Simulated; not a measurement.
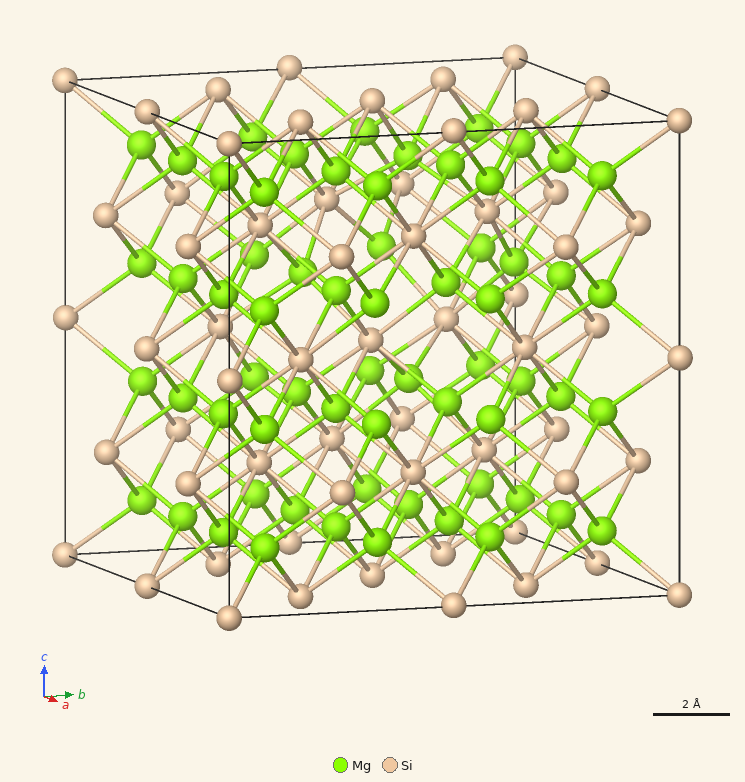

*The input geometry (ball-and-stick view of the cell of the calculation, seen slightly off an axis). An atom can appear more than once, as a periodic image.*

Near neighbours in the periodic cell (some may lie outside the picture): Mg has 4 Si at 2.65 to 2.84 Å; Mg has 3 Si at 2.58 to 2.79 Å; Si has 8 Mg at 2.70 to 2.84 Å; Si has 7 Mg at 2.58 to 2.70 Å.

# Run report: Mg$_{63}$Si$_{31}$, single-point calculation (part 1 of 2)

System: Mg$_{63}$Si$_{31}$ (defect cell, 94 atoms in the cell).
Method: DFT, HSE06, PAW, plane waves (unnamed code).

Log:
```
Pseudopotentials: kind: paw
Functional definition: HSE06
  parameter a = 0.25
  parameter omega = 0.11/bohr
  exchange = pbe_x - a*pbe_x_sr(omega) + a*exact_x_sr(omega)
  correlation = pbe_c
Crystal: 94 atoms, lattice volume = 2024.044 Å³
Basis set: ecut = 420 eV, 39607 PW (Γ), exchange–correlation on 180×180×180 points (8 copies of the dense FFT grid, shifted against one another)
Bands: 471, of which v1, the nominal top of the filled ones, is band 377 counted from 1 (376 counted from 0)
Symmetry: 1 space group operations
k-points: 1
Non-local potential: Mg, projectors of the file, l = 0: 3, l = 1: 2, l = 2: 1
Non-local potential: Si, projectors of the file, l = 0: 2, l = 1: 2, l = 2: 2
PAW form: soft (Blöchl's): semilocal exchange-correlation on the pseudo side does not see the compensation charge
PAW frozen core: Mg, regenerated for the run's functional, and the local potential with it (the file was generated under x = pbe(κ = 0.804, μ = 0.2195149727645171), c = pbe(β = 0.06672455060314922))
PAW frozen core: Si, regenerated for the run's functional, and the local potential with it (the file was generated under x = pbe(κ = 0.804, μ = 0.2195149727645171), c = pbe(β = 0.06672455060314922))
PAW one-centre angular grid: Mg, 110 points (default); XC on 96 Gauss nodes
PAW one-centre angular grid: Si, 110 points (default); XC on 64 Gauss nodes
Initial density: superposition of atomic densities (neutral atoms: chi_scale 0, normalization atom), corrected by the library's trained network
Initial wavefunctions: pseudopotential atomic-orbital guess
Functional: x = pbe(κ = 0.804, μ = 0.2195149727645171), c = pbe(β = 0.06672455060314922), warm-up for x = pbe(κ = 0.804, μ = 0.2195149727645171) + 0.25 (exact − pbe) at short range (hse, ω = 0.20786987370883472 Å⁻¹), c = pbe(β = 0.06672455060314922); HSE06 as pw.x's `hse` composes it (authors' and Libxc's form: `xc: wpbeh`)
SCF iter   1: F=—  HF=-140922.104692 eV  |F-HF|=—  |Δ(HF+E_count)|=         —  Δρ=5.02e-3  dr2=1.97e0  ethr=1.77e-3  ⟨swp⟩=15.0  Hψ=2442  notcnv=0
preconditioner: auto → none  [insulator: Δε(μ)=0.629 eV  Ē_g=6.316 eV  σ=0.010 eV  W_gap=1.00  n_scr=436 (ndim 8)  ℏωp=13.1 eV  f_vac=0.010  D(μ)=0.00/eV (n_scr^D=0)]
SCF iter   2: F=—  HF=-140922.168492 eV  |F-HF|=—  |Δ(HF+E_count)|=   6.38e-2  Δρ=3.45e-3  dr2=4.69e0  ethr=2.61e-4  ⟨swp⟩=9.0  Hψ=1475  notcnv=0  defer=11  recentre
SCF iter   3: F=—  HF=-140921.832531 eV  |F-HF|=—  |Δ(HF+E_count)|=   3.36e-1  Δρ=2.53e-3  dr2=1.58e0  ethr=2.61e-4  ⟨swp⟩=15.0  Hψ=1370  notcnv=0
iter 4 solved again at ethr=2.84e-6 eV; its pass at ethr=2.10e-4 eV (dr2=2.14e-2 eV) is discarded
SCF iter   4: F=—  HF=-140921.620087 eV  |F-HF|=—  |Δ(HF+E_count)|=   2.12e-1  Δρ=8.17e-4  dr2=1.98e-2  ethr=2.84e-6  ⟨swp⟩=13.0  Hψ=2704  notcnv=0  defer=4
SCF iter   5: F=—  HF=-140921.620352 eV  |F-HF|=—  |Δ(HF+E_count)|=   2.65e-4  Δρ=4.39e-4  dr2=5.67e-3  ethr=2.62e-6  ⟨swp⟩=5.0  Hψ=1065  notcnv=0
SCF iter   6: F=—  HF=-140921.620681 eV  |F-HF|=—  |Δ(HF+E_count)|=   3.29e-4  Δρ=7.58e-5  dr2=4.26e-4  ethr=7.52e-7  ⟨swp⟩=7.0  Hψ=1170  notcnv=0
SCF iter   7: F=—  HF=-140921.620678 eV  |F-HF|=—  |Δ(HF+E_count)|=   2.57e-6  Δρ=3.08e-5  dr2=5.62e-5  ethr=5.65e-8  ⟨swp⟩=5.0  Hψ=968  notcnv=0
SCF iter   8: F=-140921.620670 eV  HF=-140921.620682 eV  |F-HF|=1.20e-5  |Δ(HF+E_count)|=   3.82e-6  Δρ=1.51e-5  dr2=1.63e-5  ethr=7.45e-9  ⟨swp⟩=4.0  Hψ=998  notcnv=0
SCF 1 stopped early in 8 iterations: F = -140921.620670 eV  dr2 = 1.63e-5
  greatest PAW one-centre occupation: 1.000 electrons in one spin orbital (limit 2), on the Mg atom at site 56 (counted from 0), in its partial waves of l = 0
Initial density: handed on by an earlier stage of this run
Initial wavefunctions: those handed on with the density
Functional: x = pbe(κ = 0.804, μ = 0.2195149727645171) + 0.25 (exact − pbe) at short range (hse, ω = 0.20786987370883472 Å⁻¹), c = pbe(β = 0.06672455060314922); HSE06 as pw.x's `hse` composes it (authors' and Libxc's form: `xc: wpbeh`)
Exchange kernel: α = 0.2500, screened, ω = 0.2079 Å⁻¹, Wigner–Seitz truncation, v(0) = 994.6248 eV·Å³, q-mesh 1×1×1, nearest image of the exchange supercell L = 12.65 Å, pair-density grid 54×54×54, without the augmentation charges, whose exchange is taken in its separable form (sized by the pseudopotential files, 90×90×90 at the most), smooth part of the exchange summed in real space on grids 56×7
Frozen-core exchange: fock
SCF iter   1: F=—  HF=-140956.646642 eV  |F-HF|=—  |Δ(HF+E_count)|=         —  Δρ=3.70e-3  dr2=1.60e-1  ethr=2.16e-8  ⟨swp⟩=12.0  Hψ=2845  notcnv=0
preconditioner: auto → none  [insulator: Δε(μ)=1.055 eV  Ē_g=7.342 eV  σ=0.010 eV  W_gap=1.00  n_scr=436 (ndim 8)  ℏωp=13.1 eV  f_vac=0.004  D(μ)=0.00/eV (n_scr^D=0)]
SCF iter   2: F=—  HF=-140956.536593 eV  |F-HF|=—  |Δ(HF+E_count)|=   1.10e-1  Δρ=1.14e-3  dr2=4.49e-2  ethr=2.16e-8  ⟨swp⟩=5.0  Hψ=1920  notcnv=0
SCF iter   3: F=—  HF=-140956.543181 eV  |F-HF|=—  |Δ(HF+E_count)|=   6.59e-3  Δρ=6.04e-4  dr2=1.24e-1  ethr=2.16e-8  ⟨swp⟩=5.0  Hψ=1985  notcnv=0  recentre
SCF iter   4: F=—  HF=-140956.525726 eV  |F-HF|=—  |Δ(HF+E_count)|=   1.75e-2  Δρ=2.16e-4  dr2=1.97e-2  ethr=2.16e-8  ⟨swp⟩=5.0  Hψ=1914  notcnv=0
SCF iter   5: F=—  HF=-140956.644121 eV  |F-HF|=—  |Δ(HF+E_count)|=   1.18e-1  Δρ=4.28e-4  dr2=4.18e-3  ethr=2.16e-8  ⟨swp⟩=5.0  Hψ=2008  notcnv=0
SCF iter   6: F=—  HF=-140956.642666 eV  |F-HF|=—  |Δ(HF+E_count)|=   1.46e-3  Δρ=8.99e-5  dr2=5.33e-4  ethr=2.16e-8  ⟨swp⟩=4.0  Hψ=1347  notcnv=0
SCF iter   7: F=—  HF=-140956.644698 eV  |F-HF|=—  |Δ(HF+E_count)|=   2.03e-3  Δρ=6.92e-5  dr2=4.30e-4  ethr=2.16e-8  ⟨swp⟩=4.0  Hψ=1375  notcnv=0
SCF iter   8: F=—  HF=-140956.644630 eV  |F-HF|=—  |Δ(HF+E_count)|=   6.83e-5  Δρ=2.18e-5  dr2=1.14e-4  ethr=2.16e-8  ⟨swp⟩=4.0  Hψ=967  notcnv=0
SCF iter   9: F=-140956.644604 eV  HF=-140956.644616 eV  |F-HF|=1.17e-5  |Δ(HF+E_count)|=   1.36e-5  Δρ=1.52e-5  dr2=2.87e-5  ethr=1.32e-8  ⟨swp⟩=3.0  Hψ=873  notcnv=0
SCF 2 stopped early in 9 iterations: F = -140956.644604 eV  dr2 = 2.87e-5
  Residual-converged pass: ⟨swp⟩=5.0  Hψ=1369  notcnv=0  max |occ|·‖R‖ = 6.4e-6 eV (tolerance 6.7e-6 eV)  dr2=3.03e-5  dr2_onsite=3.40e-7  max |Δocc| = 0.0e0
hybrid outer 1: dexx = +1.238e-1 eV, tail = 1.20e-3 eV
SCF iter   1: F=—  HF=-140956.639457 eV  |F-HF|=—  |Δ(HF+E_count)|=         —  Δρ=3.54e-5  dr2=1.74e-5  ethr=7.98e-7  ⟨swp⟩=8.0  Hψ=995  notcnv=0
preconditioner: auto → none  [insulator: Δε(μ)=1.047 eV  Ē_g=7.345 eV  σ=0.010 eV  W_gap=1.00  n_scr=436 (ndim 8)  ℏωp=13.1 eV  f_vac=0.004  D(μ)=0.00/eV (n_scr^D=0)]
SCF iter   2: F=—  HF=-140956.639461 eV  |F-HF|=—  |Δ(HF+E_count)|=   4.31e-6  Δρ=9.63e-6  dr2=6.73e-6  ethr=2.19e-9  ⟨swp⟩=4.0  Hψ=1468  notcnv=0
SCF iter   3: F=—  HF=-140956.639460 eV  |F-HF|=—  |Δ(HF+E_count)|=   5.53e-7  Δρ=5.93e-6  dr2=5.81e-6  ethr=7.75e-10  ⟨swp⟩=3.0  Hψ=925  notcnv=0
SCF iter   4: F=—  HF=-140956.639460 eV  |F-HF|=—  |Δ(HF+E_count)|=   6.98e-7  Δρ=4.09e-6  dr2=9.00e-7  ethr=6.52e-10  ⟨swp⟩=3.0  Hψ=869  notcnv=0
SCF iter   5: F=—  HF=-140956.639464 eV  |F-HF|=—  |Δ(HF+E_count)|=   4.09e-6  Δρ=4.18e-6  dr2=5.61e-7  ethr=4.48e-11  ⟨swp⟩=6.0  Hψ=1737  notcnv=0
SCF iter   6: F=-140956.639464 eV  HF=-140956.639464 eV  |F-HF|=4.13e-9  |Δ(HF+E_count)|=   1.09e-7  Δρ=1.73e-6  dr2=4.09e-8  ethr=4.48e-11  ⟨swp⟩=3.0  Hψ=943  notcnv=0
SCF 3 converged in 6 iterations: F = -140956.639464 eV  dr2 = 4.09e-8
  Residual-converged pass: ⟨swp⟩=3.0  Hψ=980  notcnv=0  max |occ|·‖R‖ = 3.0e-6 eV (tolerance 3.0e-6 eV)  dr2=4.07e-8  dr2_onsite=2.67e-9  max |Δocc| = 0.0e0
```

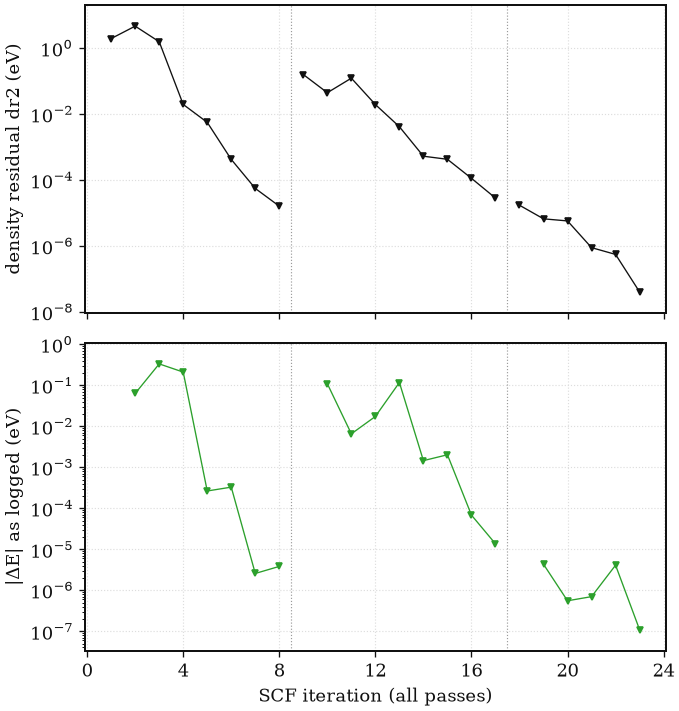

*Convergence of the self-consistent field: density residual dr2 and size of the energy change against the SCF iteration. The run starts with a semilocal functional; after that each stretch between dotted lines is one SCF of the hybrid functional between two exact rebuilds of the exchange operator by the outer loop. Early passes are stopped at a loose threshold.*

The passes take 8, 9 and 6 iterations.

```
hybrid outer 2: dexx = +3.890e-6 eV, tail = 3.01e-7 eV, Δε = 2.88e-3 eV (about 1.15e-4 eV left of the loop's levels), ΔF = 1.49e-3 eV/Å (tail 3.95e-4)
NSCF: frozen V_eff on 1 k-points
hybrid SCF converged: 2 outer / 15 inner (+8 warm-up), last move |dexx| = 3.89e-6 eV, tail = 3.01e-7 eV
Stability not checked: this state was not tested for a lower state beside it, because the functional holds exact exchange (a hybrid, or Hartree-Fock), whose exchange loop this test does not read (fock_operator; see scf.lower_state_search)
Free energy (F): -140956.639463 eV
Harris-Foulkes:  -140956.639463 eV  (|F-HF|=4.13e-9)
Internal energy: -140956.639463 eV  (E = F + TS)
E sigma→0 (E₀):  -140956.639463 eV
Fermi energy:    5.882372 eV
--- Per-component energies (eV) ---
  E_band       = -24489.738407
  E_kinetic    = 5992.566649
  E_local      = -107885.958617  (includes V_loc(G=0)·N_el)
  E_nonlocal   = 6762.671516
  E_hartree    = 39267.509928
  E_xc         = -2886.957201
  E_vxc        = -3084.217588  (∫ρ·V_xc dr)
  E_exx        = -3389.926423  (= α·E_x^exact, valence–valence)
  E_paw        = -31568.138714  (= ΣΔE_a)
  E_vpaw       = 1970.000009  (= ΣTr[D̂ρ^β])
  E_aug_tail   = 0.000012  (compensation charges beyond the density's cutoff)
  E_ewald      = -47244.376535
  E_core_change = -4.030116  (= ΣΔE_core)
  E_smearing   = -0.000000  (= −TS)
  E_closure    = 0.000038  (closes the sum)
  Σ components = -140956.639463   (vs F -140956.639463, Δ=0.00e0)
--- Forces (eV/Å), atoms counted from 1 ---
  atom   1  Mg    -0.00566658    -0.00256793    -0.00164491
  atom   2  Mg     0.00347415    -0.00290332     0.00583851
  atom   3  Mg     0.00284190     0.00646164    -0.00691895
  atom   4  Mg    -0.00483507    -0.00778692    -0.01005844
  atom   5  Mg    -0.00092294    -0.01105825    -0.00194958
  atom   6  Mg     0.00008162    -0.00067286    -0.01019735
  atom   7  Mg    -0.03058068     0.03250057     0.03023032
  atom   8  Mg    -0.00366124    -0.00329828    -0.00269574
  atom   9  Mg     0.03979920    -0.02832864     0.03403782
  atom  10  Mg    -0.00064820     0.00379961    -0.01016771
  atom  11  Mg     0.00660194    -0.00756734    -0.00130453
  atom  12  Mg    -0.00364779    -0.00667180    -0.01138149
  atom  13  Mg    -0.01700782     0.00621489    -0.00875614
  atom  14  Mg    -0.00614555    -0.00409205     0.00370278
  atom  15  Mg    -0.00677630    -0.00627958     0.00969000
  atom  16  Mg    -0.00385769    -0.00607481    -0.00535754
  atom  17  Mg     0.00055907    -0.01080262     0.00435765
  atom  18  Mg     0.03783216     0.03276617    -0.02639483
  atom  19  Mg     0.00593758    -0.00419782    -0.00704292
  atom  20  Mg    -0.00427782    -0.01089561    -0.00668431
  atom  21  Mg    -0.00397675     0.00316299    -0.00189735
  atom  22  Mg    -0.01575359    -0.00539320     0.00510371
  atom  23  Mg    -0.00648009     0.00867571    -0.00516226
  atom  24  Mg     0.00440248    -0.00199059    -0.00040377
  atom  25  Mg     0.00926451     0.00563490     0.00132191
  atom  26  Mg     0.00738097     0.00089279     0.00321686
  atom  27  Mg     0.02481444     0.01247732     0.01466079
  atom  28  Mg     0.00652482     0.00245004     0.00124436
  atom  29  Mg    -0.01347678    -0.00286131     0.00710198
  atom  30  Mg    -0.01269889     0.00726604    -0.00034441
  atom  31  Mg    -0.01786165     0.00245346     0.00134620
  atom  32  Mg     0.00574991     0.00900656     0.01208890
  atom  33  Mg    -0.00108399     0.00458816    -0.00540178
  atom  34  Mg     0.00056144    -0.00393622     0.00235767
  atom  35  Mg     0.00550460    -0.00799834    -0.00558188
  atom  36  Mg    -0.01928217    -0.02208068    -0.02267247
  atom  37  Mg    -0.00659023    -0.00553478     0.00477881
  atom  38  Mg    -0.00568888     0.00230004    -0.00520020
  atom  39  Mg     0.00330871     0.00389709     0.00378973
  atom  40  Mg     0.00426214     0.00128018    -0.00044045
  atom  41  Mg     0.00480641     0.00678089    -0.00286722
  atom  42  Mg     0.00580934    -0.00541534     0.00075803
  atom  43  Mg     0.00819941     0.00021893     0.00430825
  atom  44  Mg     0.00156357    -0.00048643     0.00012379
  atom  45  Mg    -0.02954179    -0.02319243     0.01896595
  atom  46  Mg     0.00047268     0.01023563    -0.00262474
  atom  47  Mg    -0.00424984     0.00368689     0.00444242
  atom  48  Mg     0.00437931    -0.00253479     0.00010198
  atom  49  Mg     0.00469859     0.00090567    -0.00527645
  atom  50  Mg     0.00625416     0.00085215     0.00732375
  atom  51  Mg     0.00597266     0.00205471     0.00134193
  atom  52  Mg     0.00255630    -0.00117091     0.00016238
  atom  53  Mg    -0.00260719    -0.00282382     0.01255741
  atom  54  Mg    -0.03172823     0.02029477    -0.02476087
  atom  55  Mg    -0.00234882     0.00503580     0.00504514
  atom  56  Mg     0.02135447    -0.02687355    -0.02904469
  atom  57  Mg     0.00660514     0.00448014     0.00561849
  atom  58  Mg     0.00688868     0.00635063     0.00353464
  atom  59  Mg     0.00401193     0.00819318     0.00734949
  atom  60  Mg    -0.00503386     0.00649786     0.00756043
  atom  61  Mg    -0.00081365    -0.00711437     0.00594030
  atom  62  Mg    -0.00153473     0.00358812    -0.00811665
  atom  63  Mg    -0.00349406    -0.00357571    -0.00507869
  atom  64  Si     0.00085850    -0.00036125    -0.00085354
  atom  65  Si     0.00125787    -0.00265699    -0.00146761
  atom  66  Si     0.00172232    -0.00026608    -0.00302571
  atom  67  Si    -0.00125157     0.01099419     0.01111506
  atom  68  Si     0.00417829     0.01239918    -0.00415904
  atom  69  Si     0.00427943    -0.00336326     0.01099019
  atom  70  Si     0.00132463    -0.00352536    -0.00153569
  atom  71  Si    -0.00573774     0.00147724     0.00653624
  atom  72  Si    -0.03572641     0.00881479    -0.00945509
  atom  73  Si    -0.00613383     0.00520879     0.00608752
```

The HSE06 single point behind this (94 atoms in its input) took 79 s (wall time) on one NVIDIA H100 GPU, with 4 threads of AMD EPYC 7R13. Command: `dft run in.yaml --threads 4 --pin off --max-ram 61750MiB --runs-dir r --events-out ev --progress --plain --backend cuda --devices 0, --max-vram 37GiB`. The host was shared, and the unnamed code was a development build.
